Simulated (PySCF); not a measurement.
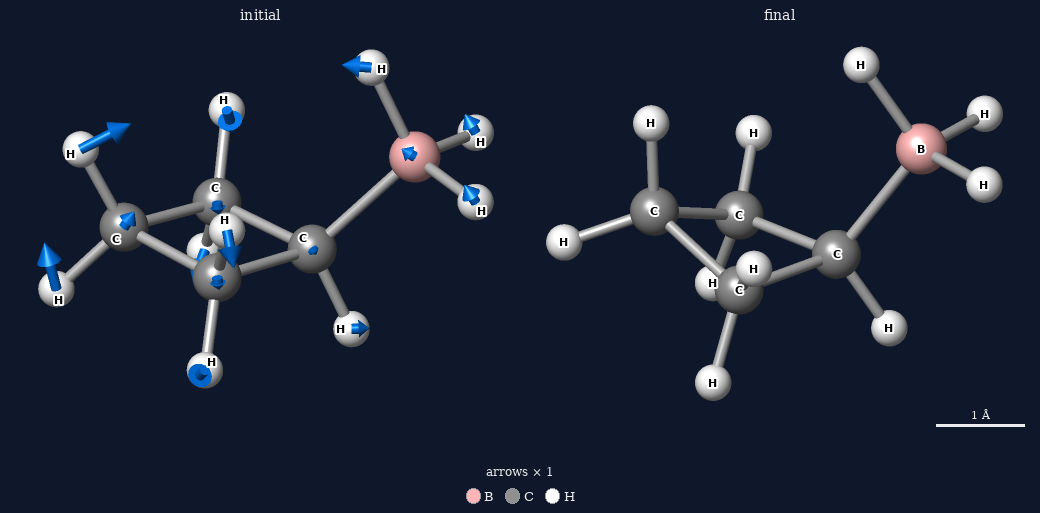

The structure of C$_{4}$H$_{10}$B (charge −1) before (left) and after (right) a relaxation, at one scale. The blue arrows give the displacements, at their true length.

Style: ball-and-stick. Shown from a free direction.

The start comes from GFN2-xTB.

Theory: PBE0-D3(BJ)/def2-SVP geometry optimisation, gas phase in PySCF 2.14.0, density-fitted response routines. 

Describe what moved and what it gained.

Answer. The energy falls by 2.31 kcal/mol in 17 geometry steps. The atom that moves furthest after the best rigid fit is an H atom (0.66 Å). Largest moves by element: H 0.66 Å, C 0.23 Å, B 0.18 Å. Near-neighbour distances that change, for instance: B–H 1.224 → 1.256 Å, C–H 1.090 → 1.104 Å, C–C 1.532 → 1.540 Å, B–C 1.648 → 1.641 Å. Among the angles between lasting bonds that change: C–C–H 114.8° → 118.2°, C–C–H 111.0° → 114.0°, C–C–H 113.7° → 116.7°. Among other motions, torsion angles change about C–C by about 20°, C–C by about 20°, C–C by about 20°. The run took roughly 3 core-minutes on a shared host.

Limits of the set-up: the basis has no diffuse functions, which an anion needs.
